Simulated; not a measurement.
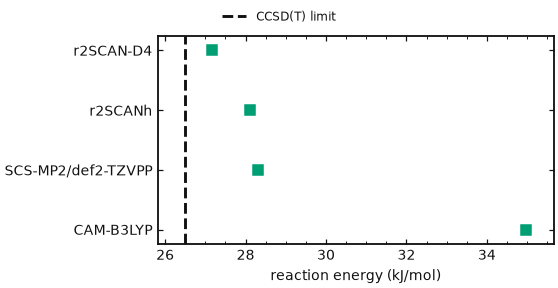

Electronic reaction energy of BNH₃OF (NB(O)F) + HCl (Cl) → BNH₂ClF (NB(F)Cl) + H₂O (O) (SMILES in brackets) at several levels (functionals in def2-TZVPP unless a basis is named), isolated molecules at PBE0-D4 triple-zeta geometries, minima by their frequencies, no zero-point or thermal terms. The line is frozen-core CCSD(T) at the basis limit (MP2 extrapolated from triple and quadruple zeta, plus CCSD(T) less MP2 in a smaller set). No dispersion term is added to r2SCANh and CAM-B3LYP. The distance of SCS-MP2/def2-TZVPP to the limit includes basis error.

What do zero-point energy and temperature add?

Zero-point change 3.5 kJ/mol; at 298.15 K and 1 bar the CCSD(T) limit plus thermal terms gives an enthalpy of reaction of 30.7 and a free energy of 28.5 kJ/mol (harmonic PBE0-D4 modes, ideal gas).

Give the values.

```tsv
level	kJ/mol	less CCSD(T) limit
r2SCAN-D4	27.2	0.7
r2SCANh	28.1	1.6
SCS-MP2/def2-TZVPP	28.3	1.8
CAM-B3LYP	35.0	8.5
CCSD(T) limit	26.5	0.0
```
